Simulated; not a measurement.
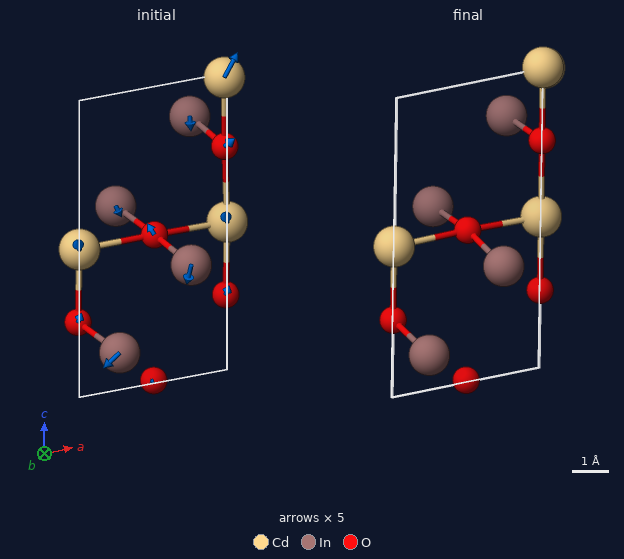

The structure of solid CdIn$_{2}$O$_{2}$ (a generated structure, set up in P1) (coarse preliminary run) before (left) and after (right) a relaxation, at one scale. The blue arrows give the displacements (the part carried along by the change of the cell is left out), magnified 5 times.

Style: ball-and-stick. Shown: the cell of the calculation, reduced to other axes, along the b axis. Lengths and directions refer to the drawn axes.

Level of theory: DFT PBE, scalar-relativistic, plane waves, PAW. Settings: plane-wave cutoff 420 eV; k-point mesh 6 × 6 × 6; occupations gaussian; smearing width 0.2 eV; no spin polarisation; cell and atoms relaxed; force threshold 0.025 eV/Å; at most 60 steps.

Describe what moved and what it gained.

The run was cut off at its time limit before the relaxation converged, so the last structure is only a point on the way. Over 2 geometry steps the energy falls by 16.7 meV per atom. The largest force component goes from 0.84 to 0.047 eV/Å. The pressure goes from 0.78 to 0.17 GPa. A Cd atom moves most relative to the cell: 0.17 Å roughly along [1 0 1]. By element the largest moves are Cd 0.17 Å, In 0.14 Å, O 0.09 Å. The volume changes by +0.6 %, with a 4.653 → 4.665 Å (+0.2 %), b 5.479 → 5.521 Å (+0.8 %), c 8.542 → 8.619 Å (+0.9 %), α 79.5° → 79.7°, β 76.1° → 74.5°, γ 66.1° → 65.1°. Among the contacts that change: Cd–O 2.460 → 2.331 Å, Cd–O 2.209 → 2.336 Å, Cd–O 2.213 → 2.290 Å, In–O 2.295 → 2.221 Å. Among the angles between lasting bonds that change: O–In–O 178.4° → 169.4°, In–O–In 178.0° → 169.5°, Cd–O–In 92.7° → 85.5°. The space group stays P1 (No. 1). Cost: 9.3 min on 1 thread of Intel(R) Xeon(R) Processor @ 2.70GHz, with other jobs on the host, peak memory 1.2 GiB.
